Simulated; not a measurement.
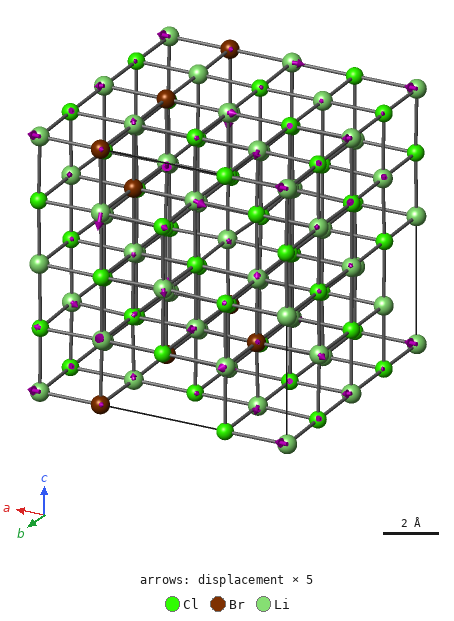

This is a relaxation of solid Cl28Br4Li32 (a generated structure, set up in P1). The starting structure is drawn; purple arrows show the displacements, 5 times their true length.

The picture is a ball-and-stick view of the cell of the calculation, seen from a free direction.

Theory: DFT, PBEsol, PAW, plane waves. Settings: plane-wave cutoff 420 eV; k-point mesh 1 × 1 × 1; mesh shifted by (0.25, 0.25, 0.25); no spin polarisation; cell relaxed at fixed shape; force threshold 0.03 eV/Å; at most 80 steps.

> What did the optimiser do to the structure, and how much energy did it gain?

The atom that moves furthest relative to the cell is a Li atom (0.14 Å along [0 2 −3]). Largest moves by element: Li 0.14 Å, Cl 0.07 Å, Br 0.04 Å. The volume changes by +0.3 %, with a = b = c 10.215 → 10.224 Å (+0.1 %). Some distances before and after: Br–Li 2.487 → 2.641 Å, Br–Li 2.507 → 2.631 Å, Br–Li 2.533 → 2.655 Å, Cl–Li 2.467 → 2.588 Å. Among the angles between lasting bonds that change: Li–Cl–Li 88.0° → 92.9°, Cl–Li–Cl 88.6° → 92.9°, Li–Cl–Li 91.5° → 87.3°. The space group stays P1 (No. 1). After 3 geometry steps the energy has fallen by 0.272 eV per cell of the calculation. Largest force component: 0.34 eV/Å at the start, 0.0083 eV/Å at the end. The pressure goes from 0.17 to 0.01 GPa.

Time and hardware: the run behind this (64 atoms in its input) needed 5.4 s of wall time on one NVIDIA GB300 GPU, with 8 threads of Arm Neoverse V2. Launch command: `dft run in.yaml --threads 8 --pin off --max-ram 118750MiB --runs-dir r --events-out ev --progress --plain --backend cuda --devices 0,`. The host was shared, and the program was a development build.
